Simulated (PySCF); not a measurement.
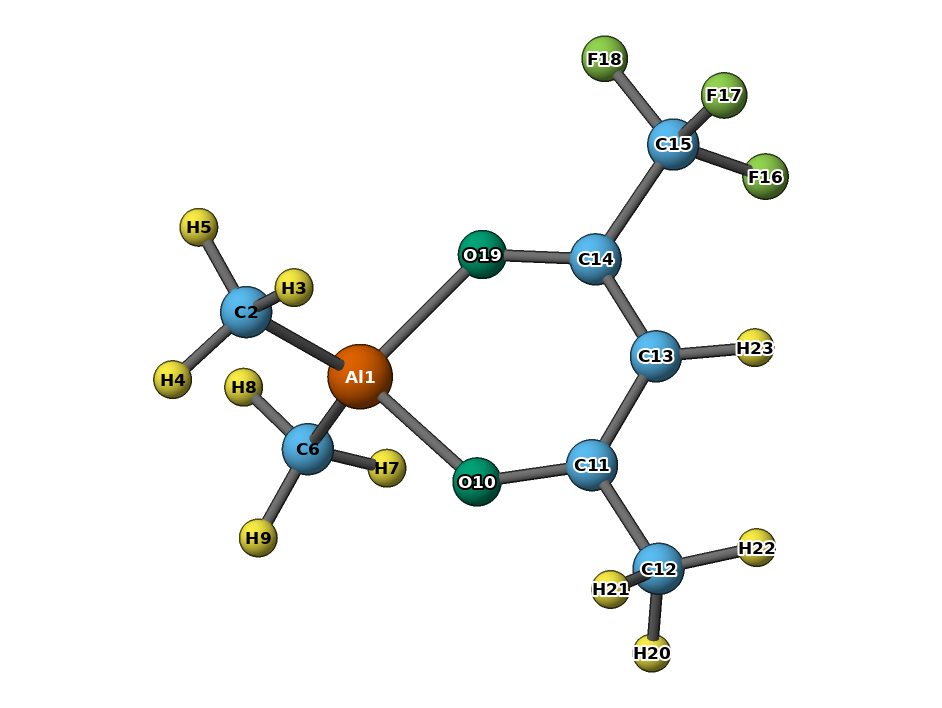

The questions are on isotropic NMR shieldings of the O atoms. The computed structure is the end point of a PBE0-D3(BJ)/def2-SVP optimisation. No frequency run is at hand to confirm it as a minimum. Properties computed with GIAO B3LYP/pcSseg-1 (pcSseg-2 on Al) NMR shielding, non-relativistic, gas phase (PySCF 2.14.0).

List the isotropic NMR shieldings of the O atoms.

```
atom  σ (ppm)
 O10     −7.5
 O19     29.7
```

A run of the B3LYP/pcSseg-1 Al:pcSseg-2 NMR shielding calculation behind this (23 atoms in its input) needed 48 s (wall time) on 2 threads of Intel Xeon Platinum 8488C, with a peak memory of 2.8 GiB. The host was shared with other jobs.
